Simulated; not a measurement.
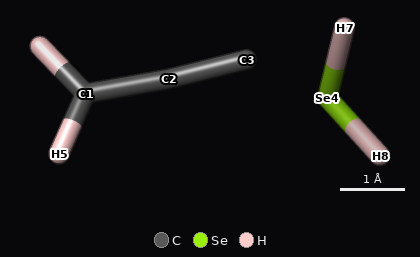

Fig. 1: The starting structure (stick view, seen at a tilt; atoms are numbered from 1 in the order of the input). Bond lengths as drawn: C–C 1.31 to 1.34 Å, C–H 1.11 Å and H–Se 1.48 to 1.50 Å.

## Molecular dynamics of C3H4Se (part 1 of 3)

C3H4Se, computed with UKS PBE/def2-SVP.

It belongs to a series of runs on one base structure; here: dynamics from the highest image of the converged band. Figures and captions count atoms from 1; the log counts them from 0 in places.

### Input file
```yaml
crystal:
  periodic: [false, false, false]
  atoms:
    - { symbol: C, position_ang: [-0.653682, 1.787415, -0.451726] }
    - { symbol: C, position_ang: [-0.232986, 0.684608, 0.180449] }
    - { symbol: C, position_ang: [0.066779, -0.259273, 1.032057] }
    - { symbol: Se, position_ang: [1.097932, -2.083111, -0.427572] }
    - { symbol: H, position_ang: [-1.696873, 1.889153, -0.803402] }
    - { symbol: H, position_ang: [0.018914, 2.643995, -0.640684] }
    - { symbol: H, position_ang: [1.442588, -1.712483, 0.982099] }
    - { symbol: H, position_ang: [0.049527, -3.007303, 0.07308] }
magnetization:
  spin_polarized: true
basis:
  gaussian: { orbitals: def2-SVP }
hamiltonian:
  xc: pbe
md:
  timestep: 0.5
  n_steps: 200
  ensemble: nve
  temperature: 100.0
  initial_velocities: maxwell_boltzmann
  seed: 5012
```

Run on 2 threads of Intel Xeon (Sapphire Rapids), 16 GiB of memory available, shared host.

Run as:
```bash
dft run input.yaml --threads 2 --pin off --max-ram 3072MiB --backend cpu --events-out ev --progress --plain --runs-dir out
```

### Output
```
Engine: dft, x86_64-unknown-linux-gnu
Functional definition: PBE
  parameter kappa = 0.804
  parameter beta = 0.06672455060314922
  exchange = pbe_x(kappa = kappa, mu = beta*pi^2/3)
  correlation = pbe_c(beta = beta)
1052 factors; their error is unknown
mean field evaluation 1: about -68475.8167 eV, gradient 5.2e1 eV
mean field evaluation 2: about -68223.4920 eV, gradient 1.8e2 eV
mean field evaluation 4: about -68491.5974 eV, gradient 2.8e1 eV
mean field evaluation 8: about -68496.3856 eV, gradient 3.6e-1 eV
mean field evaluation 16: about -68496.2668 eV, gradient 2.4e-3 eV
mean field -68496.26684346 eV, -2517.1913780601 hartree, gradient 1.0e-5 eV, S^2 0.000000; 1 other end points of the search recorded, 0 dependent functions left out
the calculation of the forces begins
reference -68496.26687489 eV, -2517.1913792150 hartree; 28, 28 occupied and 66, 66 virtual orbitals, 1052 factors
md step     0: t =     0.00 fs  T =   100.0 K  F+E_penalty+E_count = -68496.26684346 eV  E_kin = 0.077556 eV  conserved = -68496.18928746 eV  (47 SCF iters)
these checks for a lower state are left out or cut short: starts, cluster_reference, orbital_swaps, neighbouring_geometries, increment
1052 factors; their error is unknown
mean field evaluation 32: about -68496.2656 eV, gradient 9.1e-6 eV
mean field -68496.26562376 eV, -2517.1913332369 hartree, gradient 9.1e-6 eV, S^2 0.000000; 0 other end points of the search recorded, 0 dependent functions left out
the calculation of the forces begins
reference -68496.26565521 eV, -2517.1913343924 hartree; 28, 28 occupied and 66, 66 virtual orbitals, 1052 factors
md step     1: t =     0.50 fs  T =    98.4 K  F+E_penalty+E_count = -68496.26562376 eV  E_kin = 0.076352 eV  conserved = -68496.18927210 eV  (38 SCF iters)
[... from here on the SCF iterations and repeated set-up lines of each step are left out, up to the last step ...]
md step     2: t =     1.00 fs  T =    94.4 K  F+E_penalty+E_count = -68496.26241769 eV  E_kin = 0.073187 eV  conserved = -68496.18923063 eV  (37 SCF iters)
md step     3: t =     1.50 fs  T =    88.6 K  F+E_penalty+E_count = -68496.25787972 eV  E_kin = 0.068706 eV  conserved = -68496.18917362 eV  (38 SCF iters)
md step     4: t =     2.00 fs  T =    82.3 K  F+E_penalty+E_count = -68496.25291004 eV  E_kin = 0.063796 eV  conserved = -68496.18911452 eV  (38 SCF iters)
md step     5: t =     2.50 fs  T =    76.6 K  F+E_penalty+E_count = -68496.24844247 eV  E_kin = 0.059376 eV  conserved = -68496.18906656 eV  (37 SCF iters)
md step     6: t =     3.00 fs  T =    72.5 K  F+E_penalty+E_count = -68496.24523428 eV  E_kin = 0.056194 eV  conserved = -68496.18904009 eV  (31 SCF iters)
md step     7: t =     3.50 fs  T =    70.5 K  F+E_penalty+E_count = -68496.24370372 eV  E_kin = 0.054664 eV  conserved = -68496.18904014 eV  (31 SCF iters)
md step     8: t =     4.00 fs  T =    70.6 K  F+E_penalty+E_count = -68496.24385100 eV  E_kin = 0.054786 eV  conserved = -68496.18906538 eV  (31 SCF iters)
md step     9: t =     4.50 fs  T =    72.4 K  F+E_penalty+E_count = -68496.24527983 eV  E_kin = 0.056171 eV  conserved = -68496.18910840 eV  (31 SCF iters)
md step    10: t =     5.00 fs  T =    75.0 K  F+E_penalty+E_count = -68496.24731513 eV  E_kin = 0.058158 eV  conserved = -68496.18915747 eV  (38 SCF iters)
md step    11: t =     5.50 fs  T =    77.3 K  F+E_penalty+E_count = -68496.24918847 eV  E_kin = 0.059989 eV  conserved = -68496.18919944 eV  (38 SCF iters)
md step    12: t =     6.00 fs  T =    78.7 K  F+E_penalty+E_count = -68496.25024321 eV  E_kin = 0.061020 eV  conserved = -68496.18922366 eV  (38 SCF iters)
md step    13: t =     6.50 fs  T =    78.5 K  F+E_penalty+E_count = -68496.25010059 eV  E_kin = 0.060875 eV  conserved = -68496.18922518 eV  (38 SCF iters)
md step    14: t =     7.00 fs  T =    76.8 K  F+E_penalty+E_count = -68496.24873632 eV  E_kin = 0.059530 eV  conserved = -68496.18920630 eV  (38 SCF iters)
md step    15: t =     7.50 fs  T =    73.8 K  F+E_penalty+E_count = -68496.24644356 eV  E_kin = 0.057268 eV  conserved = -68496.18917567 eV  (37 SCF iters)
md step    16: t =     8.00 fs  T =    70.3 K  F+E_penalty+E_count = -68496.24369874 eV  E_kin = 0.054554 eV  conserved = -68496.18914479 eV  (38 SCF iters)
md step    17: t =     8.50 fs  T =    66.9 K  F+E_penalty+E_count = -68496.24098505 eV  E_kin = 0.051862 eV  conserved = -68496.18912305 eV  (38 SCF iters)
md step    18: t =     9.00 fs  T =    63.9 K  F+E_penalty+E_count = -68496.23864615 eV  E_kin = 0.049532 eV  conserved = -68496.18911439 eV  (38 SCF iters)
md step    19: t =     9.50 fs  T =    61.5 K  F+E_penalty+E_count = -68496.23682367 eV  E_kin = 0.047707 eV  conserved = -68496.18911653 eV  (31 SCF iters)
md step    20: t =    10.00 fs  T =    59.8 K  F+E_penalty+E_count = -68496.23548936 eV  E_kin = 0.046366 eV  conserved = -68496.18912333 eV  (31 SCF iters)
md step    21: t =    10.50 fs  T =    58.6 K  F+E_penalty+E_count = -68496.23453819 eV  E_kin = 0.045409 eV  conserved = -68496.18912875 eV  (30 SCF iters)
md step    22: t =    11.00 fs  T =    57.7 K  F+E_penalty+E_count = -68496.23388503 eV  E_kin = 0.044756 eV  conserved = -68496.18912875 eV  (31 SCF iters)
md step    23: t =    11.50 fs  T =    57.2 K  F+E_penalty+E_count = -68496.23352325 eV  E_kin = 0.044399 eV  conserved = -68496.18912382 eV  (30 SCF iters)
md step    24: t =    12.00 fs  T =    57.3 K  F+E_penalty+E_count = -68496.23352285 eV  E_kin = 0.044406 eV  conserved = -68496.18911705 eV  (32 SCF iters)
md step    25: t =    12.50 fs  T =    57.9 K  F+E_penalty+E_count = -68496.23398423 eV  E_kin = 0.044872 eV  conserved = -68496.18911265 eV  (31 SCF iters)
md step    26: t =    13.00 fs  T =    59.1 K  F+E_penalty+E_count = -68496.23497349 eV  E_kin = 0.045859 eV  conserved = -68496.18911411 eV  (47 SCF iters)
md step    27: t =    13.50 fs  T =    61.0 K  F+E_penalty+E_count = -68496.23646818 eV  E_kin = 0.047345 eV  conserved = -68496.18912288 eV  (37 SCF iters)
md step    28: t =    14.00 fs  T =    63.4 K  F+E_penalty+E_count = -68496.23833319 eV  E_kin = 0.049195 eV  conserved = -68496.18913806 eV  (37 SCF iters)
md step    29: t =    14.50 fs  T =    66.0 K  F+E_penalty+E_count = -68496.24033399 eV  E_kin = 0.051177 eV  conserved = -68496.18915655 eV  (38 SCF iters)
md step    30: t =    15.00 fs  T =    68.4 K  F+E_penalty+E_count = -68496.24218480 eV  E_kin = 0.053011 eV  conserved = -68496.18917381 eV  (38 SCF iters)
md step    31: t =    15.50 fs  T =    70.2 K  F+E_penalty+E_count = -68496.24362065 eV  E_kin = 0.054436 eV  conserved = -68496.18918477 eV  (37 SCF iters)
md step    32: t =    16.00 fs  T =    71.3 K  F+E_penalty+E_count = -68496.24447779 eV  E_kin = 0.055293 eV  conserved = -68496.18918508 eV  (38 SCF iters)
md step    33: t =    16.50 fs  T =    71.7 K  F+E_penalty+E_count = -68496.24476224 eV  E_kin = 0.055590 eV  conserved = -68496.18917248 eV  (38 SCF iters)
md step    34: t =    17.00 fs  T =    71.6 K  F+E_penalty+E_count = -68496.24468388 eV  E_kin = 0.055536 eV  conserved = -68496.18914787 eV  (37 SCF iters)
md step    35: t =    17.50 fs  T =    71.6 K  F+E_penalty+E_count = -68496.24463732 eV  E_kin = 0.055520 eV  conserved = -68496.18911691 eV  (31 SCF iters)
md step    36: t =    18.00 fs  T =    72.2 K  F+E_penalty+E_count = -68496.24511681 eV  E_kin = 0.056029 eV  conserved = -68496.18908793 eV  (31 SCF iters)
md step    37: t =    18.50 fs  T =    74.2 K  F+E_penalty+E_count = -68496.24658145 eV  E_kin = 0.057511 eV  conserved = -68496.18907054 eV  (31 SCF iters)
md step    38: t =    19.00 fs  T =    77.7 K  F+E_penalty+E_count = -68496.24930518 eV  E_kin = 0.060233 eV  conserved = -68496.18907173 eV  (37 SCF iters)
md step    39: t =    19.50 fs  T =    82.7 K  F+E_penalty+E_count = -68496.25326854 eV  E_kin = 0.064176 eV  conserved = -68496.18909264 eV  (38 SCF iters)
md step    40: t =    20.00 fs  T =    89.0 K  F+E_penalty+E_count = -68496.25814237 eV  E_kin = 0.069015 eV  conserved = -68496.18912722 eV  (38 SCF iters)
md step    41: t =    20.50 fs  T =    95.7 K  F+E_penalty+E_count = -68496.26338139 eV  E_kin = 0.074217 eV  conserved = -68496.18916426 eV  (38 SCF iters)
md step    42: t =    21.00 fs  T =   102.1 K  F+E_penalty+E_count = -68496.26839912 eV  E_kin = 0.079208 eV  conserved = -68496.18919130 eV  (38 SCF iters)
md step    43: t =    21.50 fs  T =   107.7 K  F+E_penalty+E_count = -68496.27276134 eV  E_kin = 0.083562 eV  conserved = -68496.18919932 eV  (38 SCF iters)
md step    44: t =    22.00 fs  T =   112.4 K  F+E_penalty+E_count = -68496.27632917 eV  E_kin = 0.087144 eV  conserved = -68496.18918545 eV  (38 SCF iters)
md step    45: t =    22.50 fs  T =   116.2 K  F+E_penalty+E_count = -68496.27930652 eV  E_kin = 0.090153 eV  conserved = -68496.18915344 eV  (38 SCF iters)
md step    46: t =    23.00 fs  T =   120.0 K  F+E_penalty+E_count = -68496.28218404 eV  E_kin = 0.093072 eV  conserved = -68496.18911217 eV  (37 SCF iters)
md step    47: t =    23.50 fs  T =   124.5 K  F+E_penalty+E_count = -68496.28560235 eV  E_kin = 0.096530 eV  conserved = -68496.18907265 eV  (37 SCF iters)
md step    48: t =    24.00 fs  T =   130.4 K  F+E_penalty+E_count = -68496.29017796 eV  E_kin = 0.101132 eV  conserved = -68496.18904562 eV  (38 SCF iters)
md step    49: t =    24.50 fs  T =   138.3 K  F+E_penalty+E_count = -68496.29633527 eV  E_kin = 0.107296 eV  conserved = -68496.18903881 eV  (38 SCF iters)
md step    50: t =    25.00 fs  T =   148.4 K  F+E_penalty+E_count = -68496.30418486 eV  E_kin = 0.115129 eV  conserved = -68496.18905539 eV  (37 SCF iters)
md step    51: t =    25.50 fs  T =   160.4 K  F+E_penalty+E_count = -68496.31347447 eV  E_kin = 0.124381 eV  conserved = -68496.18909342 eV  (38 SCF iters)
md step    52: t =    26.00 fs  T =   173.4 K  F+E_penalty+E_count = -68496.32362406 eV  E_kin = 0.134479 eV  conserved = -68496.18914515 eV  (50 SCF iters)
md step    53: t =    26.50 fs  T =   186.5 K  F+E_penalty+E_count = -68496.33384422 eV  E_kin = 0.144645 eV  conserved = -68496.18919961 eV  (38 SCF iters)
md step    54: t =    27.00 fs  T =   198.7 K  F+E_penalty+E_count = -68496.34331230 eV  E_kin = 0.154068 eV  conserved = -68496.18924422 eV  (37 SCF iters)
md step    55: t =    27.50 fs  T =   209.0 K  F+E_penalty+E_count = -68496.35137053 eV  E_kin = 0.162102 eV  conserved = -68496.18926806 eV  (37 SCF iters)
md step    56: t =    28.00 fs  T =   217.2 K  F+E_penalty+E_count = -68496.35769467 eV  E_kin = 0.168429 eV  conserved = -68496.18926528 eV  (38 SCF iters)
md step    57: t =    28.50 fs  T =   223.3 K  F+E_penalty+E_count = -68496.36238204 eV  E_kin = 0.173145 eV  conserved = -68496.18923741 eV  (37 SCF iters)
md step    58: t =    29.00 fs  T =   227.9 K  F+E_penalty+E_count = -68496.36592391 eV  E_kin = 0.176731 eV  conserved = -68496.18919325 eV  (37 SCF iters)
md step    59: t =    29.50 fs  T =   232.0 K  F+E_penalty+E_count = -68496.36906312 eV  E_kin = 0.179916 eV  conserved = -68496.18914665 eV  (35 SCF iters)
md step    60: t =    30.00 fs  T =   236.6 K  F+E_penalty+E_count = -68496.37257733 eV  E_kin = 0.183466 eV  conserved = -68496.18911151 eV  (37 SCF iters)
md step    61: t =    30.50 fs  T =   242.4 K  F+E_penalty+E_count = -68496.37706126 eV  E_kin = 0.187964 eV  conserved = -68496.18909711 eV  (38 SCF iters)
md step    62: t =    31.00 fs  T =   249.7 K  F+E_penalty+E_count = -68496.38277984 eV  E_kin = 0.193674 eV  conserved = -68496.18910552 eV  (37 SCF iters)
md step    63: t =    31.50 fs  T =   258.5 K  F+E_penalty+E_count = -68496.38963305 eV  E_kin = 0.200501 eV  conserved = -68496.18913198 eV  (37 SCF iters)
md step    64: t =    32.00 fs  T =   268.3 K  F+E_penalty+E_count = -68496.39722651 eV  E_kin = 0.208059 eV  conserved = -68496.18916795 eV  (37 SCF iters)
md step    65: t =    32.50 fs  T =   278.3 K  F+E_penalty+E_count = -68496.40500428 eV  E_kin = 0.215800 eV  conserved = -68496.18920434 eV  (38 SCF iters)
md step    66: t =    33.00 fs  T =   287.7 K  F+E_penalty+E_count = -68496.41239122 eV  E_kin = 0.223157 eV  conserved = -68496.18923426 eV  (37 SCF iters)
md step    67: t =    33.50 fs  T =   296.1 K  F+E_penalty+E_count = -68496.41890293 eV  E_kin = 0.229649 eV  conserved = -68496.18925413 eV  (37 SCF iters)
md step    68: t =    34.00 fs  T =   302.9 K  F+E_penalty+E_count = -68496.42420501 eV  E_kin = 0.234942 eV  conserved = -68496.18926326 eV  (37 SCF iters)
md step    69: t =    34.50 fs  T =   308.0 K  F+E_penalty+E_count = -68496.42812390 eV  E_kin = 0.238860 eV  conserved = -68496.18926376 eV  (37 SCF iters)
md step    70: t =    35.00 fs  T =   311.2 K  F+E_penalty+E_count = -68496.43061961 eV  E_kin = 0.241361 eV  conserved = -68496.18925836 eV  (38 SCF iters)
md step    71: t =    35.50 fs  T =   312.7 K  F+E_penalty+E_count = -68496.43174077 eV  E_kin = 0.242491 eV  conserved = -68496.18925026 eV  (38 SCF iters)
md step    72: t =    36.00 fs  T =   312.5 K  F+E_penalty+E_count = -68496.43157604 eV  E_kin = 0.242334 eV  conserved = -68496.18924196 eV  (38 SCF iters)
md step    73: t =    36.50 fs  T =   310.7 K  F+E_penalty+E_count = -68496.43021742 eV  E_kin = 0.240983 eV  conserved = -68496.18923457 eV  (37 SCF iters)
md step    74: t =    37.00 fs  T =   307.5 K  F+E_penalty+E_count = -68496.42774587 eV  E_kin = 0.238518 eV  conserved = -68496.18922747 eV  (38 SCF iters)
md step    75: t =    37.50 fs  T =   303.0 K  F+E_penalty+E_count = -68496.42424332 eV  E_kin = 0.235025 eV  conserved = -68496.18921869 eV  (37 SCF iters)
md step    76: t =    38.00 fs  T =   297.4 K  F+E_penalty+E_count = -68496.41982566 eV  E_kin = 0.230620 eV  conserved = -68496.18920588 eV  (37 SCF iters)
md step    77: t =    38.50 fs  T =   290.7 K  F+E_penalty+E_count = -68496.41468062 eV  E_kin = 0.225493 eV  conserved = -68496.18918774 eV  (38 SCF iters)
md step    78: t =    39.00 fs  T =   283.6 K  F+E_penalty+E_count = -68496.40908654 eV  E_kin = 0.219921 eV  conserved = -68496.18916556 eV  (36 SCF iters)
md step    79: t =    39.50 fs  T =   276.2 K  F+E_penalty+E_count = -68496.40338949 eV  E_kin = 0.214246 eV  conserved = -68496.18914390 eV  (63 SCF iters)
md step    80: t =    40.00 fs  T =   269.2 K  F+E_penalty+E_count = -68496.39792955 eV  E_kin = 0.208800 eV  conserved = -68496.18912981 eV  (36 SCF iters)
md step    81: t =    40.50 fs  T =   262.8 K  F+E_penalty+E_count = -68496.39293245 eV  E_kin = 0.203803 eV  conserved = -68496.18912965 eV  (36 SCF iters)
md step    82: t =    41.00 fs  T =   256.9 K  F+E_penalty+E_count = -68496.38840964 eV  E_kin = 0.199263 eV  conserved = -68496.18914617 eV  (36 SCF iters)
md step    83: t =    41.50 fs  T =   251.4 K  F+E_penalty+E_count = -68496.38411665 eV  E_kin = 0.194941 eV  conserved = -68496.18917602 eV  (36 SCF iters)
md step    84: t =    42.00 fs  T =   245.5 K  F+E_penalty+E_count = -68496.37960430 eV  E_kin = 0.190394 eV  conserved = -68496.18921034 eV  (36 SCF iters)
md step    85: t =    42.50 fs  T =   238.7 K  F+E_penalty+E_count = -68496.37435674 eV  E_kin = 0.185119 eV  conserved = -68496.18923736 eV  (37 SCF iters)
md step    86: t =    43.00 fs  T =   230.4 K  F+E_penalty+E_count = -68496.36797214 eV  E_kin = 0.178725 eV  conserved = -68496.18924677 eV  (36 SCF iters)
md step    87: t =    43.50 fs  T =   220.6 K  F+E_penalty+E_count = -68496.36032103 eV  E_kin = 0.171088 eV  conserved = -68496.18923347 eV  (36 SCF iters)
md step    88: t =    44.00 fs  T =   209.4 K  F+E_penalty+E_count = -68496.35162678 eV  E_kin = 0.162428 eV  conserved = -68496.18919892 eV  (37 SCF iters)
md step    89: t =    44.50 fs  T =   197.7 K  F+E_penalty+E_count = -68496.34244358 eV  E_kin = 0.153293 eV  conserved = -68496.18915055 eV  (36 SCF iters)
md step    90: t =    45.00 fs  T =   186.2 K  F+E_penalty+E_count = -68496.33354118 eV  E_kin = 0.144442 eV  conserved = -68496.18909938 eV  (36 SCF iters)
```

Timing: the PBE/def2-SVP dynamics run behind this (8 atoms in its input) took 4.5 min of wall time on 2 threads of Intel Xeon Platinum 8488C (Sapphire Rapids). The machine was shared, and the program was a development build.
